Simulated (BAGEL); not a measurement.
# A workflow on C2H2F2 (vinylidene fluoride)

Wanted: the energy (HF/6-31G*), then a single-point energy (CASPT2(2,2)/6-31G*) of C2H2F2 (vinylidene fluoride). 

The results are computed with BAGEL 1.2.2.

1 further run of the same task is left out (set aside as unsound or not needed).

### 1 The molecule

The species is C2H2F2 (6 atoms), meant as a singlet with charge 0. As SMILES, `C=C(F)F`. The C1–H6 distance was set to 1.726 Å, away from the relaxed value. At this shape a bond of the SMILES string is far longer than usual.

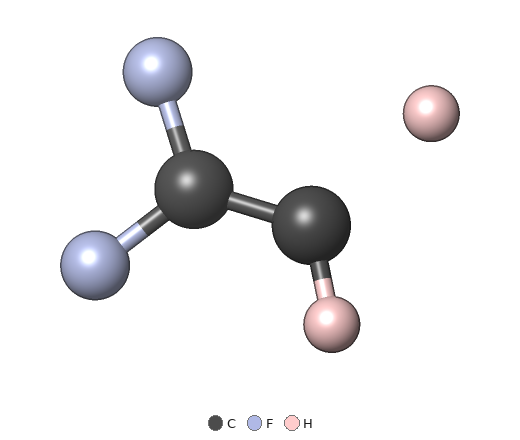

The structure, seen from a chosen angle (carbon dark grey, fluorine light blue, hydrogen pink).

### 2 A single-point energy at HF/6-31G(d) (density fitting with svp-jkfit, spherical functions) (run 1)

The input, input.json:

```json
{ "bagel" : [

{
  "title" : "molecule",
  "basis" : "6-31gs.json",
  "df_basis" : "svp-jkfit",
  "geometry" : [
    { "atom" : "C", "xyz" : [  0.56293807, -0.03259778, -1.21039604 ] },
    { "atom" : "C", "xyz" : [  0.98037858, -1.66834471,  0.61224481 ] },
    { "atom" : "F", "xyz" : [ -0.07767908, -1.60976320,  2.85629458 ] },
    { "atom" : "F", "xyz" : [  2.51899359, -3.61003830,  0.46654692 ] },
    { "atom" : "H", "xyz" : [  1.52688737, -0.24122354, -2.99429750 ] },
    { "atom" : "H", "xyz" : [ -1.52236337,  2.42792012, -0.72603278 ] }
  ]
},
{
  "title" : "hf"
},
{
  "title" : "print",
  "file" : "orbitals.molden",
  "orbitals" : true
}

]}
```

The basis set 6-31G* is read from a file made from the Basis Set Exchange's data (not shown).

Run with:

```sh
$ BAGEL_NUM_THREADS=1 BAGEL input.json > input.out
```

The log of the run:

```text
* using 1 threads per process

  ===============================================================
  ===============================================================

  *** Geometry ***

  { "atom" : "C", "xyz" : [      0.562938,     -0.032598,     -1.210396 ] },
  { "atom" : "C", "xyz" : [      0.980379,     -1.668345,      0.612245 ] },
  { "atom" : "F", "xyz" : [     -0.077679,     -1.609763,      2.856295 ] },
  { "atom" : "F", "xyz" : [      2.518994,     -3.610038,      0.466547 ] },
  { "atom" : "H", "xyz" : [      1.526887,     -0.241224,     -2.994298 ] },
  { "atom" : "H", "xyz" : [     -1.522363,      2.427920,     -0.726033 ] },

  Number of auxiliary basis functions:      340

  Since a DF basis is specified, we compute 2- and 3-index integrals:
    o Being stored without compression. Storage requirement is 0.010 GB

  Number of basis functions:       60
  Number of electrons      :       32

    * METHOD: MOLECULE                             0.10

  *** RHF ***

  === Nuclear Repulsion ===
   116.3151947632

      * DIIS with orbital gradients will be used.

  === RHF iteration (6-31gs.json) ===
      0       -275.45379170          0.02441596           0.02
      1       -275.57451134          0.01443399           0.01
      2       -275.61771242          0.00204240           0.01
      3       -275.61930486          0.00054334           0.01
      4       -275.61941372          0.00016323           0.01
      5       -275.61942596          0.00005246           0.01
      6       -275.61942732          0.00003018           0.01
      7       -275.61942768          0.00000631           0.02
      8       -275.61942770          0.00000289           0.02
      9       -275.61942770          0.00000111           0.01
     10       -275.61942770          0.00000039           0.01
     11       -275.61942770          0.00000014           0.01
     12       -275.61942770          0.00000005           0.01
     13       -275.61942770          0.00000002           0.02
     14       -275.61942770          0.00000001           0.02
    * SCF iteration converged.

    * Permanent dipole moment:
           (    0.023601,    -0.262552,     0.388740) a.u.

    * METHOD: HF                                   0.29

    * METHOD: PRINT                                0.01

  ===============================================================
```

It took 0.76 s on 1 thread of AMD EPYC 7R43 (Zen 3), shared host; peak memory 0.14 GiB.

### 3 The energy at CASPT2(2,2)/6-31G(d) (density fitting with svp-jkfit, spherical functions, 2 states averaged) (run 2)

Changes to input.json since step 2:

```diff
@@ -6,2 +6,3 @@
   "df_basis" : "svp-jkfit",
+  "angstrom" : false,
   "geometry" : [
@@ -15,10 +16,6 @@
 },
-{
-  "title" : "hf"
-},
-{
-  "title" : "print",
-  "file" : "orbitals.molden",
-  "orbitals" : true
-}
+{ "title" : "hf" },
+{ "title" : "casscf", "nstate" : 2, "nact" : 2, "nclosed" : 15, "active" : [15, 17], "maxiter" : 200, "natocc" : true },
+{ "title" : "print", "file" : "orbitals.molden", "orbitals" : true },
+{ "title" : "smith", "method" : "caspt2", "ms" : true, "xms" : true, "sssr" : true, "shift" : 0.1, "ncore" : 4 }
```

The basis set 6-31G* is read from a file made from the Basis Set Exchange's data (not shown).

Run with:

```sh
$ BAGEL_NUM_THREADS=1 BAGEL input.json > input.out
```

The log of the run:

```text
* using 1 threads per process

  ===============================================================
  ===============================================================

  *** Geometry ***

  { "atom" : "C", "xyz" : [      0.562938,     -0.032598,     -1.210396 ] },
  { "atom" : "C", "xyz" : [      0.980379,     -1.668345,      0.612245 ] },
  { "atom" : "F", "xyz" : [     -0.077679,     -1.609763,      2.856295 ] },
  { "atom" : "F", "xyz" : [      2.518994,     -3.610038,      0.466547 ] },
  { "atom" : "H", "xyz" : [      1.526887,     -0.241224,     -2.994298 ] },
  { "atom" : "H", "xyz" : [     -1.522363,      2.427920,     -0.726033 ] },

  Number of auxiliary basis functions:      340

  Since a DF basis is specified, we compute 2- and 3-index integrals:
    o Being stored without compression. Storage requirement is 0.010 GB

  Number of basis functions:       60
  Number of electrons      :       32

    * METHOD: MOLECULE                             0.10

  *** RHF ***

  === Nuclear Repulsion ===
   116.3151947632

      * DIIS with orbital gradients will be used.

  === RHF iteration (6-31gs.json) ===
      0       -275.45379170          0.02441596           0.02
      1       -275.57451134          0.01443399           0.02
      2       -275.61771242          0.00204240           0.02
      3       -275.61930486          0.00054334           0.02
      4       -275.61941372          0.00016323           0.02
      5       -275.61942596          0.00005246           0.02
      6       -275.61942732          0.00003018           0.02
      7       -275.61942768          0.00000631           0.02
      8       -275.61942770          0.00000289           0.02
      9       -275.61942770          0.00000111           0.02
     10       -275.61942770          0.00000039           0.02
     11       -275.61942770          0.00000014           0.02
     12       -275.61942770          0.00000005           0.02
     13       -275.61942770          0.00000002           0.02
     14       -275.61942770          0.00000001           0.02
    * SCF iteration converged.

    * Permanent dipole moment:
           (    0.023601,    -0.262552,     0.388740) a.u.

    * METHOD: HF                                   0.34

  ---------------------------
      CASSCF calculation
  ---------------------------

    ==== Active orbitals : =====
         Orbital 15
         Orbital 17
    ============================

    * nstate   :      2
    * nclosed  :     15
    * nact     :      2
    * nvirt    :     43
  === CASSCF iteration (6-31gs.json) ===

    * Using the second-order algorithm

      0  0      -275.64336738     3.44e-03      0.01
      0  1      -275.24072189     0.00e+00      0.01

      1  0      -275.63971460     5.43e-04      0.09
      1  1      -275.24900420     0.00e+00      0.09

      2  0      -275.63985435     1.96e-04      0.08
      2  1      -275.24899378     0.00e+00      0.08

      3  0      -275.63982760     7.33e-05      0.09
      3  1      -275.24903625     0.00e+00      0.09

      4  0      -275.63980953     2.74e-05      0.09
      4  1      -275.24905656     0.00e+00      0.09

      5  0      -275.63980110     1.03e-05      0.10
      5  1      -275.24906531     0.00e+00      0.10

      6  0      -275.63979759     3.85e-06      0.09
      6  1      -275.24906887     0.00e+00      0.09

      7  0      -275.63979621     1.44e-06      0.09
      7  1      -275.24907026     0.00e+00      0.09

      8  0      -275.63979567     5.42e-07      0.08
      8  1      -275.24907080     0.00e+00      0.08

      9  0      -275.63979546     2.04e-07      0.10
      9  1      -275.24907101     0.00e+00      0.10

     10  0      -275.63979539     7.66e-08      0.08
     10  1      -275.24907108     0.00e+00      0.08

     11  0      -275.63979536     2.88e-08      0.08
     11  1      -275.24907111     0.00e+00      0.08

     12  0      -275.63979535     1.08e-08      0.07
     12  1      -275.24907112     0.00e+00      0.07

     13  0      -275.63979534     4.09e-09      0.07
     13  1      -275.24907113     0.00e+00      0.07

    * Second-order optimization converged. *

     guess   0:   closed 1.                   open ..
     guess   1:   closed ..                   open 11

  === FCI iteration ===

      0  0      -275.62443224     4.80e-02      0.00
      0  1      -275.24864755     4.97e-03      0.00

      1  0 *    -275.63979534     1.37e-16      0.00
      1  1 *    -275.24907113     2.63e-16      0.00

     * ci vector, state   0, <S^2> = 0.0000
       2.     0.9526269976
       ab     0.1837417881
       ba     0.1837417881
       .2    -0.1580497205

     * ci vector, state   1, <S^2> = 0.0000
       ab     0.6828169266
       ba     0.6828169266
       2.    -0.2563460000

    * METHOD: CASSCF                               1.16

    * METHOD: PRINT                                0.01

  === SMITH program ===

    * freezing 4 orbitals
    * SS-SR internal contraction is used

    * Approximate memory requirement for SMITH calulation per MPI process:
      o Storage requirement for T-amplitude, lambda, and residual is 0.01 GB
      o Storage requirement for MO integrals is 0.00 GB

  ++ State-averaged Fock matrix over basis states ++

                         0                   1
     0       -0.7654160988        0.0470374386
     1        0.0470374386       -0.3835057645

  ++ Extended multi-state CASPT2 (XMS-CASPT2) rotation matrix ++

                         0                   1
     0       -0.9927174359       -0.1204661461
     1        0.1204661461       -0.9927174359

  ++ Reference energies in XMS basis ++

                         0                   1
     0     -275.6341251160       -0.0467262570
     1       -0.0467262570     -275.2547413531

    * Calculating and saving rdm4f

    * Zeroth order energy : state  0       -0.7711240865
    * Zeroth order energy : state  1       -0.3777977768

    * CASPT2 iteration is performed using redundant basis

      ---- iteration ----

        0    -0.57399409     0.00066563      0.04
        1    -0.57402284     0.00001661      0.03
        2    -0.57402286     0.00000059      0.04

        0    -0.60157196     0.00078828      0.03
        1    -0.60164215     0.00004099      0.03
        2    -0.60164243     0.00000241      0.04
        3    -0.60164244     0.00000011      0.04

      -------------------

    * CASPT2 energy : state  0     -276.2241668526
        w/o shift correction       -276.2081479809
        reference weight              0.8619287408

    * CASPT2 energy : state  1     -275.8759012951
        w/o shift correction       -275.8563837887
        reference weight              0.8366975101

    * MS-CASPT2 Heff
           -276.2241668526       -0.0324163152
             -0.0324163152     -275.8759012951

    * MS-CASPT2 rotation matrix
             -0.9957686045        0.0918960628
             -0.0918960628       -0.9957686045

    * XMS-CASPT2 rotation matrix
              0.9995872204        0.0287295824
             -0.0287295824        0.9995872204

    * MS-CASPT2 energy : state  0     -276.2271584429
    * MS-CASPT2 energy : state  1     -275.8729097048

    * METHOD: SMITH                                0.37

  ===============================================================
```

Run time: 2.4 s. Hardware: 1 thread of AMD EPYC 7R43 (Zen 3), shared host; peak memory 0.14 GiB.

### 4 Summary of results

| quantity | value |
| --- | --- |
| run 1, HF/6-31G*: total energy | -275.61943 Eh |
| run 1, HF/6-31G*: dipole moment | 1.19 D |
| run 1, HF/6-31G*: HOMO energy | -10.68 eV |
| run 1, HF/6-31G*: LUMO energy | 2.66 eV |
| run 1, HF/6-31G*: HOMO–LUMO gap | 13.34 eV |
| run 2, CASPT2(2,2)/6-31G*: energy of the lowest of 2 roots | -276.22716 Eh |
| run 2, CASPT2(2,2)/6-31G*: lowest excitation energy within this active space | 9.64 eV |

The orbitals (run 2, CASPT2(2,2)/6-31G*) are averaged over several states, so each root lies above its own optimum (it can stand above Hartree-Fock), and forces and dipoles share that bias. The basis has no diffuse functions, so Rydberg states are missing or pushed up, and the true lowest state may lie lower.
